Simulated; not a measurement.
**TiP: a trial structure relaxed**

Where does this trial cell of TiP go when cell and atoms are let free?

Computed with an electronic-structure code (DFT PBE, scalar-relativistic, plane waves, PAW, unless a step's input says otherwise).

## (1) The system as given

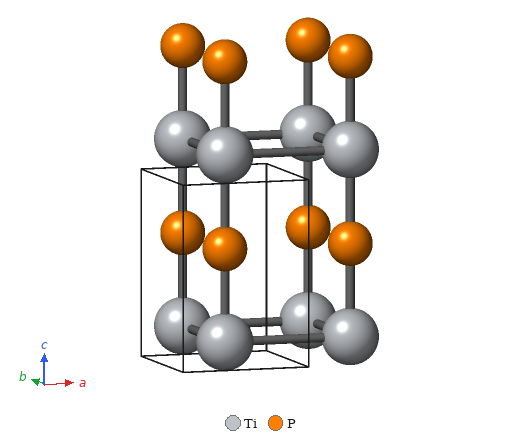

The starting structure, seen slightly off an axis (titanium light grey, phosphorus orange). 2×2×2 cells are drawn.

Structure file:

```cif
data_structure
_symmetry_space_group_name_H-M 'P 1'
_symmetry_Int_Tables_number 1
_cell_length_a 2.9335
_cell_length_b 2.9335
_cell_length_c 4.1842
_cell_angle_alpha 90.000
_cell_angle_beta 90.000
_cell_angle_gamma 90.000
_cell_volume 36.01
loop_
_atom_site_label
_atom_site_type_symbol
_atom_site_fract_x
_atom_site_fract_y
_atom_site_fract_z
_atom_site_occupancy
Ti1 Ti 0.50000 0.50000 0.10478 1
P1 P 0.50000 0.50000 0.60206 1
```

The cell is invented: random cell by space group and Wyckoff sites (P4mm, No. 99). Its size is a rough estimate.

## (2) A first look at the guess

input.yaml

```yaml
crystal:
  lattice:
    - [2.93351822, 0.0, 0.0]
    - [0.0, 2.93351822, 0.0]
    - [0.0, 0.0, 4.18416517]
  atoms:
    - { symbol: Ti, position: [0.5, 0.5, 0.10477813] }
    - { symbol: P, position: [0.5, 0.5, 0.60205917] }
basis:
  ecutwfc: 420
kpoints:
  mp_grid: { grid: [6, 6, 4] }
hamiltonian:
  xc: pbe
scf:
  occupations: { method: gaussian, width: 0.1 }
  lower_state_search: "off"
output:
  forces: true
  stress: true
  eigenvalues: true
```

The run is started by

```console
$ dft run input.yaml --threads 1 --pin off --max-ram 2560MiB --backend cpu --events-out ev --progress --plain --runs-dir out
```

Output, shortened:

```text
Warning: RAYON_NUM_THREADS=1 ignored (pool sized by the plan → 1); use --threads N
[...]
Pseudopotentials: kind: paw
Pseudopotential: Ti, paw, valence charge 12, recommended cutoff 420 eV (normal), Ti.paw
Pseudopotential: P, paw, valence charge 5, recommended cutoff 420 eV (normal), P.paw
Functional definition: PBE
[...]
Crystal: 2 atoms, lattice volume = 36.007 Å³
Basis set: ecut = 420 eV, 681 PW (Γ), exchange–correlation on 40×40×60 points (8 copies of the dense FFT grid, shifted against one another)
Bands: 13, of which v1, the nominal top of the filled ones, is band 9 counted from 1 (8 counted from 0)
Symmetry: 8 space group operations
Space group: P4mm (ITA 99), of the structure as read, at distance tolerance 3.3e-5 Å
k-points: 30 of 144 (time reversal used)
[...]
SCF iter   1: F=—  HF=-3253.323546 eV  |F-HF|=—  |Δ(HF+E_count)|=         —  Δρ=1.38e-2  dr2=1.04e-1  ethr=1.77e-3  ⟨swp⟩=5.5  Hψ=2327  notcnv=0
[...]
SCF iter   7: F=-3253.312371 eV  HF=-3253.312371 eV  |F-HF|=3.11e-9  |Δ(HF+E_count)|=   4.10e-7  Δρ=8.32e-6  dr2=1.35e-8  ethr=5.88e-10  ⟨swp⟩=5.3  Hψ=2187  notcnv=0
[...]
SCF converged after 7 iterations
Free energy (F): -3253.312371 eV
[...]
E sigma→0 (E₀):  -3253.309577 eV
Entropy (-TS):   -0.005588 eV (-2.794 meV/atom)
Fermi energy:    9.890099 eV
[...]
--- Forces (eV/Å), atoms counted from 1 ---
  atom   1  Ti     0.00000000     0.00000000    -0.48411776
  atom   2  P     -0.00000000     0.00000000     0.48412359
[...]
--- Stress (GPa, compression-positive) ---
       -9.257564       0.000000      -0.000000
        0.000000      -9.257564       0.000000
       -0.000000       0.000000      93.175929
  P = ⅓ Tr σ = 24.8869 GPa (248.869 kbar)
--- Band table (eV; the first three rows and the last of 30) ---
  k-point 0: bands = ["-46.4871", "-22.9475", "-22.6477", "-22.6477", "-2.3473", "7.6933", "7.9243", "9.3862", "11.5936", "11.5936", "12.5420", "12.5420", "12.9756"]
[...]
```

It took 1.3 s on 1 thread of Arm Neoverse V2, shared host; peak memory 0.28 GiB.

Read-out: pressure 24.9 GPa, largest force 0.48 eV/Å, gap on this mesh none (metal). A guess like this is first relaxed loosely on the coarse mesh.

## (3) Coarse relaxation

Edit input.yaml of step 2 so:

```diff
@@ -21 +21,6 @@
   eigenvalues: true
+relax:
+  adjacent_minimum: "off"
+  f_tol: 0.04
+  max_steps: 70
+  cell: { stress_tol: 0.4 }
```

The run is started by

```console
$ dft run input.yaml --threads 1 --pin off --max-ram 2560MiB --backend cpu --events-out ev --progress --plain --runs-dir out
```

Output:

```text
Warning: RAYON_NUM_THREADS=1 ignored (pool sized by the plan → 1); use --threads N
Engine: dft, aarch64-unknown-linux-gnu
Pseudopotentials: kind: paw
Pseudopotential: Ti, paw, valence charge 12, recommended cutoff 420 eV (normal), Ti.paw
Pseudopotential: P, paw, valence charge 5, recommended cutoff 420 eV (normal), P.paw
Functional definition: PBE
  parameter kappa = 0.804
  parameter beta = 0.06672455060314922
  exchange = pbe_x(kappa = kappa, mu = beta*pi^2/3)
  correlation = pbe_c(beta = beta)
Crystal: 2 atoms, lattice volume = 36.007 Å³
Basis set: ecut = 420 eV, 681 PW (Γ), exchange–correlation on 40×40×60 points (8 copies of the dense FFT grid, shifted against one another)
Bands: 13, of which v1, the nominal top of the filled ones, is band 9 counted from 1 (8 counted from 0)
Symmetry: 8 space group operations
Space group: P4mm (ITA 99), of the structure as read, at distance tolerance 3.3e-5 Å
k-points: 30 of 144 (time reversal used)
Non-local potential: Ti, projectors of the file, l = 0: 3, l = 1: 2, l = 2: 3, l = 3: 1
Non-local potential: P, projectors of the file, l = 0: 2, l = 1: 2, l = 2: 2
PAW form: soft (Blöchl's): semilocal exchange-correlation on the pseudo side does not see the compensation charge
PAW one-centre angular grid: Ti, 590 points (default); XC on 64 Gauss nodes
PAW one-centre angular grid: P, 110 points (default); XC on 64 Gauss nodes
Initial density: superposition of atomic densities (neutral atoms: chi_scale 0, normalization atom), corrected by the library's trained network
Initial wavefunctions: pseudopotential atomic-orbital guess
Functional: x = pbe(κ = 0.804, μ = 0.2195149727645171), c = pbe(β = 0.06672455060314922)
SCF iter   1: F=—  HF=-3253.323546 eV  |F-HF|=—  |Δ(HF+E_count)|=         —  Δρ=1.38e-2  dr2=1.04e-1  ethr=1.77e-3  ⟨swp⟩=5.5  Hψ=2327  notcnv=0
preconditioner: auto → none  [metal: Δε(μ)=0.048 eV  Ē_g=6.152 eV  σ=0.100 eV  W_gap=0.25  n_scr=6 (ndim 8)  ℏωp=18.6 eV  f_vac=0.000  D(μ)=1.55/eV (n_scr^D=14)  sad-step TF]
SCF iter   2: F=—  HF=-3253.321483 eV  |F-HF|=—  |Δ(HF+E_count)|=   2.06e-3  Δρ=1.04e-2  dr2=7.38e-2  ethr=6.14e-4  ⟨swp⟩=1.3  Hψ=644  notcnv=0
SCF iter   3: F=—  HF=-3253.312496 eV  |F-HF|=—  |Δ(HF+E_count)|=   8.99e-3  Δρ=2.01e-3  dr2=1.64e-3  ethr=4.34e-4  ⟨swp⟩=2.0  Hψ=488  notcnv=0
SCF iter   4: F=—  HF=-3253.312364 eV  |F-HF|=—  |Δ(HF+E_count)|=   1.32e-4  Δρ=3.62e-4  dr2=3.69e-5  ethr=9.64e-6  ⟨swp⟩=2.1  Hψ=496  notcnv=0
SCF iter   5: F=—  HF=-3253.312377 eV  |F-HF|=—  |Δ(HF+E_count)|=   1.37e-5  Δρ=1.62e-4  dr2=2.17e-5  ethr=2.17e-7  ⟨swp⟩=2.4  Hψ=664  notcnv=0
SCF iter   6: F=—  HF=-3253.312371 eV  |F-HF|=—  |Δ(HF+E_count)|=   6.03e-6  Δρ=4.60e-5  dr2=1.30e-6  ethr=1.28e-7  ⟨swp⟩=2.1  Hψ=521  notcnv=0  defer=1
SCF iter   7: F=-3253.312371 eV  HF=-3253.312371 eV  |F-HF|=3.10e-9  |Δ(HF+E_count)|=   4.10e-7  Δρ=8.32e-6  dr2=1.35e-8  ethr=5.88e-10  ⟨swp⟩=5.3  Hψ=2188  notcnv=0
SCF 1 converged in 7 iterations: F = -3253.312371 eV  dr2 = 1.35e-8
relax step   1: F+E_penalty+E_count = -3253.31237083 eV  Δ(F+E_penalty+E_count) = +0.000e0 eV  max|allowed force component| = 4.841e-1 eV/Å  Δτ_max = 0.0000 Å  P = +24.887 GPa  Ω = 36.007 Å³  (7 SCF iters, dr2 threshold 1.00e-7 eV, accepted)
Crystal: 2 atoms, lattice volume = 37.180 Å³
Basis set: ecut = 420 eV, 699 PW (Γ), exchange–correlation on 40×40×60 points (8 copies of the dense FFT grid, shifted against one another)
Initial density: handed on by an earlier stage of this run
Initial wavefunctions: those handed on with the density
iter 1 solved again at ethr=4.50e-4 eV; its pass at ethr=3.10e-3 eV (dr2=7.65e-2 eV) is discarded
SCF iter   1: F=—  HF=-3254.148368 eV  |F-HF|=—  |Δ(HF+E_count)|=         —  Δρ=1.18e-2  dr2=7.74e-2  ethr=4.50e-4  ⟨swp⟩=1.1  Hψ=2715  notcnv=0
preconditioner: auto → none  [insulator: Δε(μ)=0.141 eV  Ē_g=6.027 eV  σ=0.100 eV  W_gap=0.64  n_scr=6 (ndim 8)  ℏωp=18.3 eV  f_vac=0.000  D(μ)=1.06/eV (n_scr^D=6)  ε∞_Penn≈10.2]
SCF iter   2: F=—  HF=-3254.126833 eV  |F-HF|=—  |Δ(HF+E_count)|=   2.15e-2  Δρ=2.82e-3  dr2=2.20e-3  ethr=4.50e-4  ⟨swp⟩=2.5  Hψ=649  notcnv=0
SCF iter   3: F=—  HF=-3254.126525 eV  |F-HF|=—  |Δ(HF+E_count)|=   3.08e-4  Δρ=1.02e-3  dr2=2.74e-4  ethr=1.29e-5  ⟨swp⟩=2.2  Hψ=603  notcnv=0
SCF iter   4: F=—  HF=-3254.126559 eV  |F-HF|=—  |Δ(HF+E_count)|=   3.37e-5  Δρ=4.09e-4  dr2=6.96e-5  ethr=1.61e-6  ⟨swp⟩=2.1  Hψ=551  notcnv=0
SCF iter   5: F=—  HF=-3254.126565 eV  |F-HF|=—  |Δ(HF+E_count)|=   6.84e-6  Δρ=1.59e-4  dr2=3.57e-6  ethr=4.09e-7  ⟨swp⟩=2.0  Hψ=514  notcnv=0
SCF iter   6: F=-3254.126568 eV  HF=-3254.126568 eV  |F-HF|=3.12e-8  |Δ(HF+E_count)|=   2.23e-6  Δρ=1.82e-5  dr2=5.80e-8  ethr=1.18e-9  ⟨swp⟩=4.9  Hψ=2046  notcnv=0
SCF 2 converged in 6 iterations: F = -3254.126568 eV  dr2 = 5.80e-8
relax step   2: F+E_penalty+E_count = -3254.12656771 eV  Δ(F+E_penalty+E_count) = -8.142e-1 eV  max|allowed force component| = 2.500e-2 eV/Å  Δτ_max = 0.0053 Å  P = +11.711 GPa  Ω = 37.180 Å³  energy of the carried Pulay correction = -1.422e-4 eV  (6 SCF iters, dr2 threshold 2.00e-7 eV, accepted)
Crystal: 2 atoms, lattice volume = 36.599 Å³
Basis set: ecut = 420 eV, 707 PW (Γ), exchange–correlation on 40×40×60 points (8 copies of the dense FFT grid, shifted against one another)
iter 1 solved again at ethr=1.93e-3 eV; its pass at ethr=3.10e-3 eV (dr2=3.28e-1 eV) is discarded
SCF iter   1: F=—  HF=-3254.705705 eV  |F-HF|=—  |Δ(HF+E_count)|=         —  Δρ=1.97e-2  dr2=3.31e-1  ethr=1.93e-3  ⟨swp⟩=1.0  Hψ=2743  notcnv=0
preconditioner: auto → none  [insulator: Δε(μ)=0.140 eV  Ē_g=5.992 eV  σ=0.100 eV  W_gap=0.68  n_scr=6 (ndim 8)  ℏωp=18.4 eV  f_vac=0.000  D(μ)=1.06/eV (n_scr^D=6)  ε∞_Penn≈10.4]
SCF iter   2: F=—  HF=-3254.643965 eV  |F-HF|=—  |Δ(HF+E_count)|=   6.17e-2  Δρ=5.71e-3  dr2=1.56e-2  ethr=1.93e-3  ⟨swp⟩=2.1  Hψ=502  notcnv=0
SCF iter   3: F=—  HF=-3254.641571 eV  |F-HF|=—  |Δ(HF+E_count)|=   2.39e-3  Δρ=1.36e-3  dr2=3.37e-4  ethr=9.15e-5  ⟨swp⟩=1.9  Hψ=696  notcnv=0  defer=2
SCF iter   4: F=—  HF=-3254.641646 eV  |F-HF|=—  |Δ(HF+E_count)|=   7.51e-5  Δρ=4.22e-4  dr2=2.50e-5  ethr=1.98e-6  ⟨swp⟩=2.5  Hψ=555  notcnv=0  defer=2
SCF iter   5: F=—  HF=-3254.641673 eV  |F-HF|=—  |Δ(HF+E_count)|=   2.77e-5  Δρ=1.03e-4  dr2=1.06e-5  ethr=1.47e-7  ⟨swp⟩=2.0  Hψ=526  notcnv=0  defer=2
SCF iter   6: F=—  HF=-3254.641671 eV  |F-HF|=—  |Δ(HF+E_count)|=   2.41e-6  Δρ=3.62e-5  dr2=4.53e-7  ethr=6.24e-8  ⟨swp⟩=2.0  Hψ=508  notcnv=0  defer=2
SCF iter   7: F=-3254.641671 eV  HF=-3254.641671 eV  |F-HF|=2.05e-9  |Δ(HF+E_count)|=   5.16e-8  Δρ=7.53e-6  dr2=1.33e-8  ethr=1.18e-9  ⟨swp⟩=6.0  Hψ=1842  notcnv=0
SCF 3 converged in 7 iterations: F = -3254.641671 eV  dr2 = 1.33e-8
relax step   3: F+E_penalty+E_count = -3254.64167106 eV  Δ(F+E_penalty+E_count) = -5.151e-1 eV  max|allowed force component| = 6.046e-3 eV/Å  Δτ_max = 0.0005 Å  P = +3.889 GPa  Ω = 36.599 Å³  energy of the carried Pulay correction = -7.234e-5 eV  (7 SCF iters, dr2 threshold 2.00e-7 eV, accepted)
[... 12 lines left out ...]
relax step   4: F+E_penalty+E_count = -3254.88109776 eV  Δ(F+E_penalty+E_count) = -2.394e-1 eV  max|allowed force component| = 9.926e-3 eV/Å  Δτ_max = 0.0001 Å  P = +3.337 GPa  Ω = 34.233 Å³  energy of the carried Pulay correction = +2.241e-4 eV  (7 SCF iters, dr2 threshold 2.00e-7 eV, accepted)
[... 12 lines left out ...]
relax step   5: F+E_penalty+E_count = -3254.90423454 eV  Δ(F+E_penalty+E_count) = -2.314e-2 eV  max|allowed force component| = 2.297e-3 eV/Å  Δτ_max = 0.0002 Å  P = +1.332 GPa  Ω = 34.468 Å³  energy of the carried Pulay correction = +1.938e-4 eV  (6 SCF iters, dr2 threshold 2.00e-7 eV, accepted)
[... 11 lines left out ...]
relax step   6: F+E_penalty+E_count = -3254.90637976 eV  Δ(F+E_penalty+E_count) = -2.145e-3 eV  max|allowed force component| = 4.782e-4 eV/Å  Δτ_max = 0.0001 Å  P = -0.096 GPa  Ω = 34.884 Å³  energy of the carried Pulay correction = +1.406e-4 eV  (6 SCF iters, dr2 threshold 2.00e-7 eV, accepted)
[... 11 lines left out ...]
relax step   7: F+E_penalty+E_count = -3254.91399313 eV  Δ(F+E_penalty+E_count) = -7.613e-3 eV  max|allowed force component| = 6.722e-4 eV/Å  Δτ_max = 0.0000 Å  P = +0.285 GPa  Ω = 34.884 Å³  stress off target by 8.29e-1 GPa  SCF on the basis re-selected at this cell (its energy is not comparable with the rows above)  (6 SCF iters)
[... 14 lines left out ...]
relax step   8: F+E_penalty+E_count = -3254.91417248 eV  Δ(F+E_penalty+E_count) = -1.793e-4 eV  max|allowed force component| = 2.678e-4 eV/Å  Δτ_max = 0.0000 Å  P = +0.017 GPa  Ω = 34.951 Å³  energy of the carried Pulay correction = -9.828e-6 eV  (6 SCF iters, dr2 threshold 2.00e-7 eV, accepted)
iter 1 solved again at ethr=3.21e-7 eV; its pass at ethr=3.10e-3 eV (dr2=5.45e-5 eV) is discarded
SCF iter   1: F=—  HF=-3254.914133 eV  |F-HF|=—  |Δ(HF+E_count)|=         —  Δρ=4.98e-5  dr2=1.99e-8  ethr=3.21e-7  ⟨swp⟩=3.2  Hψ=3352  notcnv=0
eigensolver tolerance schedule: the retry pair's looser diagonalisation over-reported the residual by 2744.83 of it (diagonalisation noise at 0.40 of the residual, at the tolerance the schedule requests for it); recorded, not acted on — ethr = c·dr2/N_el stays at c = 1.0e-1
preconditioner: auto → none  [metal: Δε(μ)=0.041 eV  Ē_g=6.294 eV  σ=0.100 eV  W_gap=0.23  n_scr=6 (ndim 8)  ℏωp=18.8 eV  f_vac=0.000  D(μ)=1.68/eV (n_scr^D=16)]
SCF iter   2: F=—  HF=-3254.914185 eV  |F-HF|=—  |Δ(HF+E_count)|=   5.23e-5  Δρ=2.49e-5  dr2=5.45e-9  ethr=1.17e-10  ⟨swp⟩=2.5  Hψ=696  notcnv=0
iter 3 did not close the SCF: its close was put off for the readings that it lacked (scf_convergence_deferred on its scf_iter line)
SCF iter   3: F=-3254.914186 eV  HF=-3254.914186 eV  |F-HF|=2.97e-8  |Δ(HF+E_count)|=   1.04e-6  Δρ=4.29e-6  dr2=8.52e-10  ethr=3.21e-11  ⟨swp⟩=1.6  Hψ=454  notcnv=0
iter 4 did not close the SCF: its close was put off for the readings that it lacked (scf_convergence_deferred on its scf_iter line)
SCF iter   4: F=-3254.914186 eV  HF=-3254.914186 eV  |F-HF|=1.46e-11  |Δ(HF+E_count)|=   3.01e-8  Δρ=3.84e-7  dr2=5.97e-11  ethr=5.01e-12  ⟨swp⟩=2.7  Hψ=579  notcnv=0
iter 5 did not close the SCF: its close was put off for the readings that it lacked (scf_convergence_deferred on its scf_iter line)
SCF iter   5: F=-3254.914186 eV  HF=-3254.914186 eV  |F-HF|=1.32e-11  |Δ(HF+E_count)|=  2.46e-11  Δρ=1.91e-7  dr2=1.74e-11  ethr=1.00e-12  ⟨swp⟩=1.2  Hψ=407  notcnv=0
SCF iter   6: F=-3254.914186 eV  HF=-3254.914186 eV  |F-HF|=1.82e-12  |Δ(HF+E_count)|=  2.73e-12  Δρ=1.10e-7  dr2=4.28e-12  ethr=1.00e-12  ⟨swp⟩=3.2  Hψ=1413  notcnv=0
SCF 9 converged in 6 iterations: F = -3254.914186 eV  dr2 = 4.28e-12
relax step   9: F+E_penalty+E_count = -3254.91418606 eV  Δ(F+E_penalty+E_count) = -1.359e-5 eV  max|allowed force component| = 2.618e-4 eV/Å  Δτ_max = 0.0000 Å  P = +0.017 GPa  Ω = 34.951 Å³  stress off target by 5.07e-2 GPa  SCF on the basis re-selected at this cell (its energy is not comparable with the rows above)  (6 SCF iters)
basis re-selected at this cell: Δ(F+E_penalty+E_count) = -1.359e-5 eV, ΔP = +0.000 GPa vs the last step (what re-selecting the basis moved, of the pressure what is left beyond the Pulay correction that the steps carried, after the strain that the cell walked since its last selection, with what the two solves' SCF thresholds leave and, on support functions, any second-order correction that the steps lacked; it is no measure of the basis error at this ecutwfc). This SCF's stress stands 5.07e-2 GPa from its target on what of the cell is left free (relax.cell.stress_tol is 4.00e-1 GPa) and its largest allowed force component is 2.62e-4 eV/Å (relax.f_tol is 4.00e-2 eV/Å): within both
SCF converged after 6 iterations
Free energy (F): -3254.914186 eV
Harris-Foulkes:  -3254.914186 eV  (|F-HF|=1.82e-12)
Internal energy: -3254.905780 eV  (E = F + TS)
E sigma→0 (E₀):  -3254.909983 eV
Entropy (-TS):   -0.008406 eV (-4.203 meV/atom)
Fermi energy:    10.924892 eV
--- Per-component energies (eV) ---
  E_band       = -164.343337
  E_kinetic    = 343.104292
  E_local      = -1132.567929  (includes V_loc(G=0)·N_el)
  E_nonlocal   = 43.317018
  E_hartree    = 471.934898
  E_xc         = -158.532370
  E_vxc        = -182.227149  (∫ρ·V_xc dr)
  E_paw        = -1617.802870  (= ΣΔE_a)
  E_vpaw       = -179.839441  (= ΣTr[D̂ρ^β])
  E_aug_tail   = 0.000125  (compensation charges beyond the density's cutoff)
  E_ewald      = -1204.358945
  E_smearing   = -0.008406  (= −TS)
  E_closure    = -0.000000  (closes the sum)
  Σ components = -3254.914186   (vs F -3254.914186, Δ=0.00e0)
--- Forces (eV/Å), atoms counted from 1 ---
  atom   1  Ti     0.00000000    -0.00000000    -0.00026177
  atom   2  P     -0.00000000     0.00000000     0.00026191
  max |Σ_I F_I| component: 1.47e-7 eV/Å
--- Stress (GPa, compression-positive) ---
        0.000245      -0.000000       0.000000
       -0.000000       0.000245       0.000000
        0.000000       0.000000       0.050749
  P = ⅓ Tr σ = 0.0171 GPa (0.171 kbar)
--- Band table (eV; the first three rows and the last of 30) ---
  k-point 0: bands = ["-45.8620", "-22.2236", "-21.7177", "-21.7177", "-2.4660", "6.4500", "7.8644", "9.7732", "12.3725", "13.3039", "13.3039", "14.4937", "15.0125"]
  k-point 1: bands = ["-45.8620", "-22.2266", "-21.7177", "-21.7177", "-2.2898", "5.2288", "8.4149", "9.7886", "12.9930", "12.9930", "13.8539", "14.4943", "15.5584"]
  k-point 2: bands = ["-45.8619", "-22.2295", "-21.7177", "-21.7177", "-2.0937", "4.4108", "8.6176", "9.8041", "12.7728", "12.7728", "14.4950", "16.0440", "16.0440"]
  k-point 29: bands = ["-45.6559", "-22.3548", "-22.3548", "-22.0501", "4.4372", "6.8606", "6.8606", "8.8193", "8.9187", "12.3644", "12.3644", "13.7687", "15.5177"]
--- Relaxed structure (7 steps of the walk, 7 accepted, 2 SCFs on fresh bases) ---
  F+E_penalty+E_count = -3254.91418606 eV   max|allowed force component| = 2.618e-4 eV/Å   (the final SCF, on the basis selected at the relaxed cell)
  cell:  # Å, volume = 34.9509 Å³
    - [2.676430418697989, -6.843744701513158e-34, -1.1121085139958882e-32]
    - [-2.0531234104539474e-33, 2.676430418697989, 0.0]
    - [-1.5862337850153367e-32, 0.0, 4.879181537959867]
  atoms:
    - { symbol: Ti, position: [0.5, 0.5, 0.1034210234682732] }
    - { symbol: P, position: [0.5, 0.5, 0.6034162765317269] }
```

Wall time 14 s (1 thread of Arm Neoverse V2, shared host); peak memory 0.3 GiB.

Step by step:

| step | energy from step 1 (eV/cell) | largest force component (eV/Å) | pressure (GPa) | volume (Å³) |
| --- | --- | --- | --- | --- |
| 1 | 0.0000 | 0.4841 | 24.89 | 36.01 |
| 2 | -0.8142 | 0.0250 | 11.71 | 37.18 |
| 3 | -1.3293 | 0.0060 | 3.89 | 36.60 |
| 4 | -1.5687 | 0.0099 | 3.34 | 34.23 |
| 5 | -1.5919 | 0.0023 | 1.33 | 34.47 |
| 6 | -1.5940 | 0.0005 | -0.10 | 34.88 |
| 7 | -1.6016 | 0.0007 | 0.29 | 34.88 |
| 8 | -1.6018 | 0.0003 | 0.02 | 34.95 |
| 9 | -1.6018 | 0.0003 | 0.02 | 34.95 |

Step 1 is the start. Steps 7, 9 each repeat the geometry before them on a plane-wave basis chosen anew, so the energy can jump there without any move.

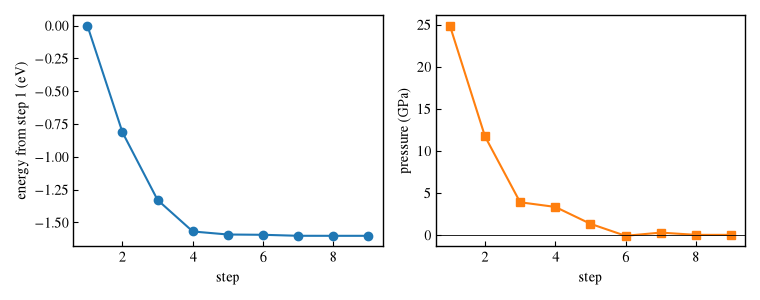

Energy and pressure along the relaxation.

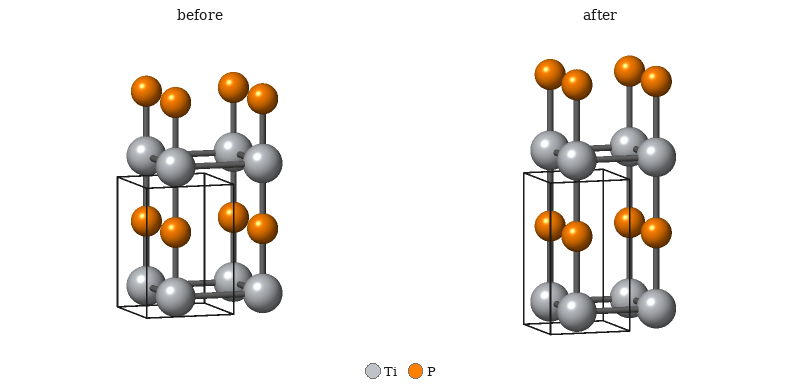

The structure before (left) and after (right) the relaxation, drawn at the same scale.

|  | before | after | change |
| --- | --- | --- | --- |
| a (Å) | 2.934 | 2.676 | -8.8 % |
| b (Å) | 2.934 | 2.676 | -8.8 % |
| c (Å) | 4.184 | 4.879 | +16.6 % |
| volume (Å³/atom) | 18.00 | 17.48 | -2.9 % |
| shortest distance (Å) | 2.081 | 2.440 | +17.2 % |
| space group (0.01 Å) | P4mm | P4/mmm | changed |

(Continued in part 2 of 2.)
